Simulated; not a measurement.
# Ge6Mo2W: one candidate of a structure search, part 3 of 3

Aim: relax a trial structure of Ge6Mo2W and see where it ends.

DFT PBE, scalar-relativistic, plane waves, PAW. Earlier steps stand in the parts before.

**4. Spin check on a coarse mesh**

Contents of input.yaml:

```yaml
crystal:
  lattice:
    - [-1.6691979928, 1.6691979928, 12.4357100331]
    - [1.6691979928, -1.6691979928, 12.4357100331]
    - [1.6691979928, 1.6691979928, -12.4357100331]
  atoms:
    - { symbol: Ge, position: [0.1129408551, 0.1129408551, 0.0] }
    - { symbol: Ge, position: [0.779342776, 0.779342776, 0.0] }
    - { symbol: Ge, position: [0.4457788193, 0.4457788193, 0.0] }
    - { symbol: Ge, position: [0.220657224, 0.220657224, 0.0] }
    - { symbol: Ge, position: [0.8870591449, 0.8870591449, 0.0] }
    - { symbol: Ge, position: [0.5542211807, 0.5542211807, 0.0] }
    - { symbol: Mo, position: [0.6665710491, 0.6665710491, 0.0], spin: 1.0 }
    - { symbol: Mo, position: [0.3334289509, 0.3334289509, 0.0], spin: 1.0 }
    - { symbol: W, position: [0.0, 0.0, 0.0] }
basis:
  ecutwfc: 420
kpoints:
  mp_grid: { grid: [8, 8, 8] }
hamiltonian:
  xc: pbe
scf:
  occupations: { method: gaussian, width: 0.1 }
  lower_state_search: "off"
output:
  forces: true
  stress: true
  eigenvalues: true
  populations: true
magnetization:
  spin_polarized: true
```

Launch:

```bash
> dft run input.yaml --threads 4 --pin off --max-ram 8192MiB --backend cpu --events-out ev --progress --plain --runs-dir out
```

Output, cut to the lines that bear on the results:

```text
[...]
SCF converged after 15 iterations
Magnetization: -0.0000 μB (63.0000 up, 63.0000 down)
Absolute magnetization: 0.0000 μB (∫|ρ↑−ρ↓|, with the PAW one-centre terms)
Spin contamination: 0.0000 ħ² per cell (⟨S²⟩ above its minimum at these occupations)
[...]
Free energy (F): -46067.397987 eV
[...]
E sigma→0 (E₀):  -46067.391204 eV
Entropy (-TS):   -0.013567 eV (-1.507 meV/atom)
Fermi energy:    16.803234 eV
[...]
--- Band table (eV; the first three rows and the last of 118) ---
[...]
--- Löwdin populations: 9 sites ---
  site symbol       q [e]    m [muB]
     0     Ge     13.9871     0.0000
     1     Ge     13.9733     0.0000
     2     Ge     14.0430     0.0000
     3     Ge     13.9733     0.0000
     4     Ge     13.9871     0.0000
     5     Ge     14.0430     0.0000
     6     Mo     13.9445    -0.0000
     7     Mo     13.9445    -0.0000
     8      W     13.7402    -0.0000
  spilling = 0.002889 (of n_electrons = 126.000000)
```

Wall time 33 s (4 threads of Intel Xeon at 2.70GHz, shared host); peak memory 1.2 GiB.

By site:

```
atom  Löwdin electrons
 Ge1             13.99
 Ge2             13.97
 Ge3             14.04
 Ge4             13.97
 Ge5             13.99
 Ge6             14.04
 Mo7             13.94
 Mo8             13.94
  W9             13.74
```

The Löwdin counts miss 0.36 of the 126 electrons, which the atomic orbitals do not span, so they are no charges.

The same cell is solved with trial moments on Mo. The largest site moment that stays is 0.00 μB and the cell's total 0.00 μB. The workflow keeps spin only above 0.25 μB on a site, so the next run goes without spin.

**5. Full relaxation**

The end of the coarse run is made exact in the group found at a tolerance of 0.06 Å and reduced to its primitive cell.

Contents of input.yaml:

```yaml
crystal:
  lattice:
    - [-1.6691979928, 1.6691979928, 12.4357100331]
    - [1.6691979928, -1.6691979928, 12.4357100331]
    - [1.6691979928, 1.6691979928, -12.4357100331]
  atoms:
    - { symbol: Ge, position: [0.1129408551, 0.1129408551, 0.0] }
    - { symbol: Ge, position: [0.779342776, 0.779342776, 0.0] }
    - { symbol: Ge, position: [0.4457788193, 0.4457788193, 0.0] }
    - { symbol: Ge, position: [0.220657224, 0.220657224, 0.0] }
    - { symbol: Ge, position: [0.8870591449, 0.8870591449, 0.0] }
    - { symbol: Ge, position: [0.5542211807, 0.5542211807, 0.0] }
    - { symbol: Mo, position: [0.6665710491, 0.6665710491, 0.0] }
    - { symbol: Mo, position: [0.3334289509, 0.3334289509, 0.0] }
    - { symbol: W, position: [0.0, 0.0, 0.0] }
basis:
  ecutwfc: 420
kpoints:
  mp_grid: { grid: [16, 16, 16] }
hamiltonian:
  xc: pbe
scf:
  occupations: { method: gaussian, width: 0.1 }
output:
  forces: true
  stress: true
  eigenvalues: true
  write_density: true
  write_potential: true
  elf: true
  volumetric_format: npy
relax:
  adjacent_minimum: "off"
  f_tol: 0.01
  max_steps: 80
  cell: { stress_tol: 0.05 }
```

Launch:

```bash
> dft run input.yaml --threads 4 --pin off --max-ram 8192MiB --backend cpu --events-out ev --progress --plain --runs-dir out
```

Output:

```text
Warning: RAYON_NUM_THREADS=4 ignored (pool sized by the plan → 4); use --threads N
basis.fft_grid_basis auto: the FFT boxes are laid along the combinations [[1, -1, 0], [0, 1, 0], [1, 0, 1]] of the cell's own vectors, 4.721, 12.658 and 3.338 Å long. The dense box has 32×90×24 points. Along the cell's own vectors, as sized, it would have 90×90×90, 10.55 times as many. Of the 16 symmetry operations that the crystal satisfies within crystal.symmetry.tolerance (time reversal apart; of a slab, those that keep its plane) the dense box along the cell's own vectors carries 16, and the one as laid loses 14 of those. basis.fft_grid_basis: typed keeps the cell's own vectors: state it where this run's energies or levels are differenced outside the engine with another run's, or held beside a run that keeps those vectors. Those combinations have planes normal to reciprocal vector 3, as the cell's own vectors have. Each planar average written beside output.write_density, output.write_potential has a row for each plane of the box: 24. The volumetric files lie along those combinations, not along the cell's own vectors: a cube or XSF file states them, and fields.json those of NumPy files.
[... 10 set-up lines as earlier in the session ...]
Crystal: 9 atoms, lattice volume = 138.595 Å³
Basis set: ecut = 420 eV, 2725 PW (Γ), FFT grids on a1−a2, a2, a1+a3, exchange–correlation on 64×180×48 points (8 copies of the dense FFT grid, shifted against one another)
Bands: 76, of which v1, the nominal top of the filled ones, is band 63 counted from 1 (62 counted from 0)
[... 1 set-up line as earlier in the session ...]
Space group: I4/mmm (ITA 139), of the structure as read, at distance tolerance 5.2e-5 Å
k-points: 349 of 4096
[... 10 set-up lines as earlier in the session ...]
SCF iter   1: F=—  HF=-46067.396746 eV  |F-HF|=—  |Δ(HF+E_count)|=         —  Δρ=2.94e-3  dr2=1.43e-2  ethr=1.77e-3  ⟨swp⟩=5.7  Hψ=106658  notcnv=0  defer=52
preconditioner: auto → Kerker (q_TF=auto, 2.685 Å⁻¹)  [metal: Δε(μ)=0.003 eV  Ē_g=19.188 eV  σ=0.100 eV  W_gap=0.02  n_scr=46 (ndim 8)  ℏωp=31.9 eV  f_vac=0.000  D(μ)=2.49/eV (n_scr^D=6)]
SCF iter   2: F=—  HF=-46067.397765 eV  |F-HF|=—  |Δ(HF+E_count)|=   1.02e-3  Δρ=1.70e-3  dr2=5.84e-3  ethr=1.14e-5  ⟨swp⟩=1.0  Hψ=30820  notcnv=0  defer=67
SCF iter   3: F=—  HF=-46067.398134 eV  |F-HF|=—  |Δ(HF+E_count)|=   3.68e-4  Δρ=2.90e-4  dr2=3.79e-4  ethr=4.64e-6  ⟨swp⟩=2.0  Hψ=28152  notcnv=0  defer=67
SCF iter   4: F=—  HF=-46067.398050 eV  |F-HF|=—  |Δ(HF+E_count)|=   8.41e-5  Δρ=1.34e-4  dr2=1.05e-4  ethr=3.01e-7  ⟨swp⟩=2.0  Hψ=40547  notcnv=0  defer=67
SCF iter   5: F=—  HF=-46067.398041 eV  |F-HF|=—  |Δ(HF+E_count)|=   8.59e-6  Δρ=5.28e-5  dr2=2.11e-5  ethr=8.37e-8  ⟨swp⟩=2.6  Hψ=40825  notcnv=0  defer=67
SCF iter   6: F=—  HF=-46067.398082 eV  |F-HF|=—  |Δ(HF+E_count)|=   4.10e-5  Δρ=1.73e-5  dr2=2.80e-6  ethr=1.68e-8  ⟨swp⟩=1.5  Hψ=24860  notcnv=0  defer=67
SCF iter   7: F=—  HF=-46067.398082 eV  |F-HF|=—  |Δ(HF+E_count)|=   2.33e-7  Δρ=4.47e-6  dr2=1.68e-7  ethr=2.23e-9  ⟨swp⟩=2.0  Hψ=27115  notcnv=0  defer=67
SCF iter   8: F=-46067.398082 eV  HF=-46067.398082 eV  |F-HF|=6.29e-9  |Δ(HF+E_count)|=   8.44e-9  Δρ=1.51e-6  dr2=4.95e-9  ethr=7.94e-11  ⟨swp⟩=10.9  Hψ=160015  notcnv=0
SCF 1 converged in 8 iterations: F = -46067.398082 eV  dr2 = 4.95e-9
relax step   1: F+E_penalty+E_count = -46067.39808172 eV  Δ(F+E_penalty+E_count) = +0.000e0 eV  max|allowed force component| = 1.788e-2 eV/Å  Δτ_max = 0.0000 Å  P = -0.007 GPa  Ω = 138.595 Å³  (8 SCF iters, dr2 threshold 1.00e-7 eV, accepted)
Crystal: 9 atoms, lattice volume = 138.587 Å³
[... 2 set-up lines as earlier in the session ...]
iter 1 solved again at ethr=1.85e-8 eV; its pass at ethr=3.10e-3 eV (dr2=2.33e-5 eV) is discarded
SCF iter   1: F=—  HF=-46067.398079 eV  |F-HF|=—  |Δ(HF+E_count)|=         —  Δρ=1.41e-4  dr2=2.61e-5  ethr=1.85e-8  ⟨swp⟩=2.0  Hψ=105327  notcnv=0
preconditioner: auto → Kerker (q_TF=auto, 2.685 Å⁻¹)  [metal: Δε(μ)=0.001 eV  Ē_g=19.204 eV  σ=0.100 eV  W_gap=0.01  n_scr=46 (ndim 8)  ℏωp=31.9 eV  f_vac=0.000  D(μ)=2.56/eV (n_scr^D=6)]
SCF iter   2: F=—  HF=-46067.398067 eV  |F-HF|=—  |Δ(HF+E_count)|=   1.26e-5  Δρ=7.75e-5  dr2=1.01e-5  ethr=1.85e-8  ⟨swp⟩=1.0  Hψ=26524  notcnv=0
SCF iter   3: F=—  HF=-46067.398117 eV  |F-HF|=—  |Δ(HF+E_count)|=   5.04e-5  Δρ=1.21e-5  dr2=4.71e-7  ethr=8.04e-9  ⟨swp⟩=2.4  Hψ=38403  notcnv=0
SCF iter   4: F=—  HF=-46067.398117 eV  |F-HF|=—  |Δ(HF+E_count)|=   1.10e-7  Δρ=3.67e-6  dr2=3.35e-8  ethr=3.74e-10  ⟨swp⟩=2.1  Hψ=43490  notcnv=0
iter 5 did not close the SCF: its close was put off for the readings that it lacked (scf_convergence_deferred on its scf_iter line)
SCF iter   5: F=-46067.398117 eV  HF=-46067.398117 eV  |F-HF|=1.12e-8  |Δ(HF+E_count)|=   1.33e-8  Δρ=1.51e-6  dr2=1.05e-8  ethr=2.66e-11  ⟨swp⟩=2.0  Hψ=43590  notcnv=0
SCF iter   6: F=-46067.398117 eV  HF=-46067.398117 eV  |F-HF|=2.82e-9  |Δ(HF+E_count)|=   1.31e-9  Δρ=5.88e-7  dr2=3.01e-9  ethr=8.35e-12  ⟨swp⟩=5.0  Hψ=134794  notcnv=0
SCF 2 converged in 6 iterations: F = -46067.398117 eV  dr2 = 3.01e-9
relax step   2: F+E_penalty+E_count = -46067.39811702 eV  Δ(F+E_penalty+E_count) = -3.531e-5 eV  max|allowed force component| = 7.485e-3 eV/Å  Δτ_max = 0.0016 Å  P = -0.008 GPa  Ω = 138.587 Å³  energy of the carried Pulay correction = +2.089e-6 eV  (6 SCF iters, dr2 threshold 2.00e-8 eV, accepted)
[... 1 set-up line as earlier in the session ...]
iter 1 solved again at ethr=6.01e-9 eV; its pass at ethr=3.10e-3 eV (dr2=7.58e-6 eV) is discarded
SCF iter   1: F=—  HF=-46067.398132 eV  |F-HF|=—  |Δ(HF+E_count)|=         —  Δρ=9.39e-7  dr2=3.74e-9  ethr=6.01e-9  ⟨swp⟩=3.1  Hψ=182345  notcnv=0
SCF iter   2: F=—  HF=-46067.398117 eV  |F-HF|=—  |Δ(HF+E_count)|=   1.52e-5  Δρ=5.24e-7  dr2=1.75e-9  ethr=2.97e-12  ⟨swp⟩=2.7  Hψ=49473  notcnv=0
SCF iter   3: F=—  HF=-46067.398117 eV  |F-HF|=—  |Δ(HF+E_count)|=  4.37e-11  Δρ=2.36e-7  dr2=7.23e-10  ethr=1.39e-12  ⟨swp⟩=1.0  Hψ=26524  notcnv=0
iter 4 did not close the SCF: its close was put off for the readings that it lacked (scf_convergence_deferred on its scf_iter line)
SCF iter   4: F=-46067.398117 eV  HF=-46067.398117 eV  |F-HF|=4.37e-11  |Δ(HF+E_count)|=  5.82e-11  Δρ=1.59e-7  dr2=6.08e-11  ethr=1.00e-12  ⟨swp⟩=1.0  Hψ=26526  notcnv=0
iter 5 did not close the SCF: its close was put off for the readings that it lacked (scf_convergence_deferred on its scf_iter line)
SCF iter   5: F=-46067.398117 eV  HF=-46067.398117 eV  |F-HF|=0.00e0  |Δ(HF+E_count)|=    0.00e0  Δρ=8.90e-8  dr2=1.94e-11  ethr=1.00e-12  ⟨swp⟩=1.0  Hψ=26524  notcnv=0
iter 6 did not close the SCF: its close was put off for the readings that it lacked (scf_convergence_deferred on its scf_iter line)
SCF iter   6: F=-46067.398117 eV  HF=-46067.398117 eV  |F-HF|=1.46e-11  |Δ(HF+E_count)|=  1.46e-11  Δρ=1.60e-8  dr2=1.56e-12  ethr=1.00e-12  ⟨swp⟩=1.0  Hψ=26524  notcnv=0
iter 7 did not close the SCF: its close was put off for the readings that it lacked (scf_convergence_deferred on its scf_iter line)
SCF iter   7: F=-46067.398117 eV  HF=-46067.398117 eV  |F-HF|=2.91e-11  |Δ(HF+E_count)|=    0.00e0  Δρ=8.47e-9  dr2=4.68e-13  ethr=1.00e-12  ⟨swp⟩=1.0  Hψ=26524  notcnv=0
SCF iter   8: F=-46067.398117 eV  HF=-46067.398117 eV  |F-HF|=7.28e-12  |Δ(HF+E_count)|=  7.28e-12  Δρ=4.59e-9  dr2=3.98e-14  ethr=1.00e-12  ⟨swp⟩=3.0  Hψ=82508  notcnv=0
SCF 3 converged in 8 iterations: F = -46067.398117 eV  dr2 = 3.98e-14
relax step   3: F+E_penalty+E_count = -46067.39811716 eV  Δ(F+E_penalty+E_count) = -1.402e-7 eV  max|allowed force component| = 7.492e-3 eV/Å  Δτ_max = 0.0000 Å  P = -0.008 GPa  Ω = 138.587 Å³  stress off target by 3.72e-2 GPa  SCF on the basis re-selected at this cell (its energy is not comparable with the rows above)  (8 SCF iters)
basis re-selected at this cell: Δ(F+E_penalty+E_count) = -1.402e-7 eV, ΔP = -0.000 GPa vs the last step (what re-selecting the basis moved, of the pressure what is left beyond the Pulay correction that the steps carried, after the strain that the cell walked since its last selection, with what the two solves' SCF thresholds leave and, on support functions, any second-order correction that the steps lacked; it is no measure of the basis error at this ecutwfc). This SCF's stress stands 3.72e-2 GPa from its target on what of the cell is left free (relax.cell.stress_tol is 5.00e-2 GPa) and its largest allowed force component is 7.49e-3 eV/Å (relax.f_tol is 1.00e-2 eV/Å): within both
SCF converged after 8 iterations
Free energy (F): -46067.398117 eV
Harris-Foulkes:  -46067.398117 eV  (|F-HF|=7.28e-12)
Internal energy: -46067.385308 eV  (E = F + TS)
E sigma→0 (E₀):  -46067.391713 eV
Entropy (-TS):   -0.012809 eV (-1.423 meV/atom)
Fermi energy:    16.815576 eV
--- Per-component energies (eV) ---
  E_band       = -597.368448
  E_kinetic    = 2010.615052
  E_local      = -13938.244220  (includes V_loc(G=0)·N_el)
  E_nonlocal   = 2801.211573
  E_hartree    = 5957.625326
  E_xc         = -1092.881853
  E_vxc        = -1092.529975  (∫ρ·V_xc dr)
  E_paw        = -27086.935829  (= ΣΔE_a)
  E_vpaw       = -2293.673575  (= ΣTr[D̂ρ^β])
  E_aug_tail   = 0.002050  (compensation charges beyond the density's cutoff)
  E_ewald      = -14718.777406
  E_smearing   = -0.012809  (= −TS)
  E_closure    = -0.000000  (closes the sum)
  Σ components = -46067.398117   (vs F -46067.398117, Δ=0.00e0)
--- Forces (eV/Å), atoms counted from 1 ---
  atom   1  Ge    -0.00000000     0.00000000     0.00031158
  atom   2  Ge     0.00000000    -0.00000000    -0.00282913
  atom   3  Ge     0.00000000    -0.00000000     0.00749232
  atom   4  Ge     0.00000000    -0.00000000     0.00282913
  atom   5  Ge     0.00000000    -0.00000000    -0.00031158
  atom   6  Ge     0.00000000     0.00000000    -0.00749232
  atom   7  Mo     0.00000000     0.00000000    -0.00071855
  atom   8  Mo     0.00000000     0.00000000     0.00071855
  atom   9  W     -0.00000000     0.00000000     0.00000000
  max |Σ_I F_I| component: 2.06e-18 eV/Å
--- Stress (GPa, compression-positive) ---
       -0.030188       0.000000       0.000000
        0.000000      -0.030188       0.000000
       -0.000000      -0.000000       0.037152
  P = ⅓ Tr σ = -0.0077 GPa (-0.077 kbar)
--- Band table (eV; the first three rows and the last of 349) ---
  k-point 0: bands = ["-57.1545", "-44.0487", "-44.0486", "-21.4027", "-21.3939", "-21.3939", "-18.1622", "-18.1575", "-18.1221", "-18.1221", "-18.1221", "-18.1221", "-7.9161", "-7.9135", "-7.8857", "-7.8821", "-7.8795", "-7.8753", "-7.8699", "-7.8699", "-7.8684", "-7.8642", "-7.8642", "-7.8619", "-7.8540", "-7.8320", "-7.8320", "-7.8024", "-7.7954", "-7.7938", "-7.7938", "-7.7900", "-7.7790", "-7.7653", "-7.7653", "-7.7609", "-7.7574", "-7.7564", "-7.7564", "-7.7524", "-7.7455", "-7.7451", "3.2797", "4.2888", "4.3683", "7.3598", "7.5733", "10.9095", "12.0039", "13.9687", "14.1218", "14.2518", "14.5352", "14.5352", "15.2846", "15.3128", "15.3429", "15.3429", "15.3925", "15.3925", "17.2056", "17.2206", "17.5749", "17.6169", "17.6169", "17.6688", "17.7766", "17.7766", "17.8504", "19.4119", "20.3158", "20.3158", "20.3578", "21.7289", "21.7289", "21.8978"]
  k-point 1: bands = ["-57.1542", "-44.0479", "-44.0478", "-21.4015", "-21.3990", "-21.3985", "-18.1607", "-18.1561", "-18.1280", "-18.1280", "-18.1274", "-18.1273", "-7.9149", "-7.9122", "-7.8846", "-7.8809", "-7.8805", "-7.8772", "-7.8714", "-7.8680", "-7.8675", "-7.8655", "-7.8632", "-7.8612", "-7.8552", "-7.8340", "-7.8316", "-7.8006", "-7.7996", "-7.7953", "-7.7910", "-7.7883", "-7.7798", "-7.7689", "-7.7638", "-7.7619", "-7.7582", "-7.7563", "-7.7548", "-7.7498", "-7.7439", "-7.7426", "3.3933", "4.3931", "4.4683", "7.4502", "7.6562", "11.0118", "11.8043", "13.8368", "13.9842", "14.2621", "14.3069", "14.7892", "14.8216", "14.9543", "15.2902", "15.3014", "15.3127", "15.3471", "16.7785", "16.7882", "16.9384", "17.6201", "17.7023", "17.7574", "17.7589", "18.6874", "18.6886", "18.9575", "20.0174", "20.3478", "20.5212", "21.1876", "22.2793", "22.3942"]
  k-point 2: bands = ["-57.1533", "-44.0457", "-44.0457", "-21.4131", "-21.4115", "-21.3982", "-18.1563", "-18.1523", "-18.1444", "-18.1443", "-18.1423", "-18.1423", "-7.9113", "-7.9086", "-7.8870", "-7.8836", "-7.8830", "-7.8784", "-7.8757", "-7.8666", "-7.8658", "-7.8636", "-7.8603", "-7.8560", "-7.8526", "-7.8380", "-7.8297", "-7.8049", "-7.7989", "-7.7938", "-7.7930", "-7.7849", "-7.7790", "-7.7751", "-7.7688", "-7.7604", "-7.7555", "-7.7533", "-7.7513", "-7.7474", "-7.7409", "-7.7402", "3.7286", "4.7004", "4.7637", "7.7000", "7.8809", "11.2890", "11.4103", "13.4717", "13.6033", "13.7402", "13.8166", "14.0813", "14.3205", "15.2138", "15.2257", "15.2331", "15.2384", "15.4151", "15.8970", "16.2247", "16.2874", "17.6385", "17.7169", "17.9355", "17.9567", "18.3142", "19.7078", "19.7142", "19.9827", "20.4039", "20.5303", "20.8358", "22.2991", "22.4442"]
  k-point 348: bands = ["-57.1545", "-44.0487", "-44.0486", "-21.4026", "-21.3939", "-21.3939", "-18.1622", "-18.1575", "-18.1221", "-18.1221", "-18.1221", "-18.1221", "-7.9295", "-7.8862", "-7.8831", "-7.8813", "-7.8791", "-7.8768", "-7.8759", "-7.8745", "-7.8745", "-7.8687", "-7.8617", "-7.8524", "-7.8524", "-7.8427", "-7.8427", "-7.7947", "-7.7909", "-7.7825", "-7.7825", "-7.7793", "-7.7789", "-7.7788", "-7.7763", "-7.7763", "-7.7614", "-7.7568", "-7.7532", "-7.7532", "-7.7452", "-7.7363", "3.4311", "3.7044", "5.0762", "6.3540", "9.2181", "9.3311", "13.8119", "13.8258", "13.9576", "14.1591", "14.2253", "14.7240", "14.7240", "14.7670", "14.7670", "15.2456", "16.3423", "16.3423", "16.4018", "16.4018", "17.2059", "17.2202", "17.5749", "17.8886", "17.9478", "19.1100", "19.1100", "19.3085", "19.3085", "19.5272", "20.8914", "21.6392", "22.0521", "22.2444"]
--- Relaxed structure (2 steps of the walk, 2 accepted, 1 SCFs on fresh bases) ---
  F+E_penalty+E_count = -46067.39811716 eV   max|allowed force component| = 7.492e-3 eV/Å   (the final SCF, on the basis selected at the relaxed cell)
  cell:  # Å, volume = 138.5874 Å³
    - [-1.6695350610137019, 1.6695350610137019, 12.43004453289552]
    - [1.6695350610137019, -1.6695350610137019, 12.43004453289552]
    - [1.6695350610137019, 1.6695350610137019, -12.43004453289552]
  atoms:
    - { symbol: Ge, position: [0.11290145059725044, 0.11290145059725044, -5.042013616136287e-35] }
    - { symbol: Ge, position: [0.7793837603637513, 0.7793837603637513, -7.882573648635233e-35] }
    - { symbol: Ge, position: [0.4457150869153298, 0.4457150869153298, 2.2766871026256423e-34] }
    - { symbol: Ge, position: [0.22061623963624874, 0.22061623963624874, -8.295012668155388e-35] }
    - { symbol: Ge, position: [0.8870985494027496, 0.8870985494027496, -6.493308095709429e-35] }
    - { symbol: Ge, position: [0.5542849130846702, 0.5542849130846702, 2.1450053051381804e-34] }
    - { symbol: Mo, position: [0.6665614404887604, 0.6665614404887604, -1.5390370129749695e-34] }
    - { symbol: Mo, position: [0.3334385595112397, 0.3334385595112397, -1.304640038650708e-34] }
    - { symbol: W, position: [-3.2694217989956963e-21, -3.2694217989956312e-21, 3.2701173538608656e-35] }
```

Run time: 3.8 min. Hardware: 4 threads of Intel Xeon at 2.70GHz, shared host; peak memory 2.6 GiB.

The steps of the relaxation:

| step | E - E(step 1) (eV/cell) | largest force component (eV/Å) | pressure (GPa) | volume (Å³) |
| --- | --- | --- | --- | --- |
| 1 | 0.0000 | 0.0179 | -0.01 | 138.59 |
| 2 | 0.0000 | 0.0075 | -0.01 | 138.59 |
| 3 | 0.0000 | 0.0075 | -0.01 | 138.59 |

Step 1 is the start. Step 3 repeats the geometry before it on a plane-wave basis chosen anew for that cell, so its energy need not be comparable with the rows above.

Lengths and angles in the start's conventional setting:

|  | before | after | change |
| --- | --- | --- | --- |
| a (Å) | 3.338 | 3.339 | 0.0 % |
| b (Å) | 3.338 | 3.339 | 0.0 % |
| c (Å) | 24.871 | 24.860 | 0.0 % |
| volume (Å³/atom) | 15.40 | 15.40 | 0.0 % |
| shortest distance (Å) | 2.679 | 2.678 | 0.0 % |
| space group (0.01 Å) | I4/mmm | I4/mmm | same |

Forces and stress were held to the start's 16 operations: a distortion of lower symmetry was not tested.

The maps below are laid out on this run's own conventional cell (a, b, c = 3.339, 3.339, 24.860 Å).

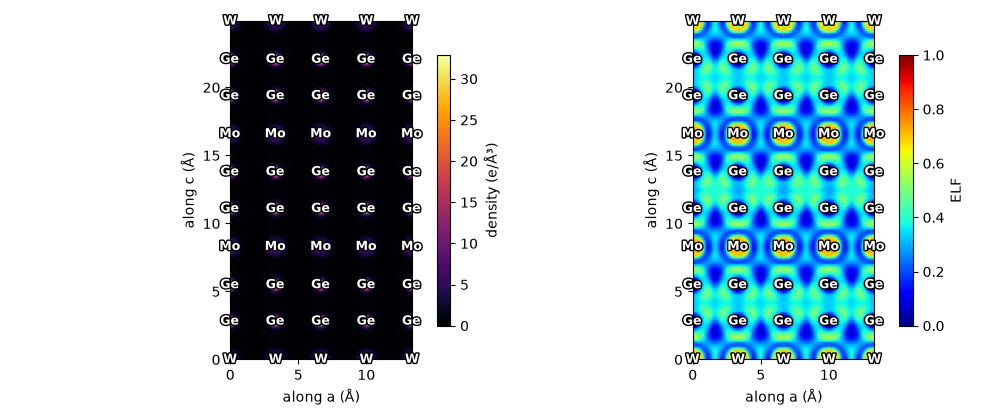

Density (left) and ELF (right) in a lattice plane of the grid's cell (edges 3.34 and 24.86 Å, at 0.000 of the third edge), which holds Ge and Mo and W. Only atoms in the plane are labelled; the density scale stops at 32.89 e/Å³. Both are smooth fields of the valence electrons: close to the nuclei they are not physical.

Maxima of ELF outside the ion cores: 0.56 on the Ge–W line, 1.2 Å from Ge; 0.54 on the Ge–Mo line, 1.2 Å from Ge; 0.51 beside Ge, off the lines to its neighbours, 1.3 Å from Ge.

**6. What came out**

This closing draws on all 3 parts. Changes of volume or cell count from the first structure of part 1.

| quantity | value |
| --- | --- |
| symmetry at the end (tolerance 0.05 Å) | space group I4/mmm (No. 139) |
| conventional cell | a = 3.339 Å, b = 3.339 Å, c = 24.860 Å, α = 90.00°, β = 90.00°, γ = 90.00° |
| volume | 15.40 Å³/atom |
| energy over the elements | -0.07 eV/atom |
| gap on the mesh | none (metal) |

**Reading.** The space group I4/mmm (No. 139) is kept, and the volume per atom shrinks by 18.0 % from the first guess. It lies below the elements, which doesn't yet make it stable: competing phases were not computed in this session. No finished test with a distortion of lower symmetry is shown, so the end may be a saddle point. Spin-orbit coupling is left out for W. Other magnetic orders were not searched.
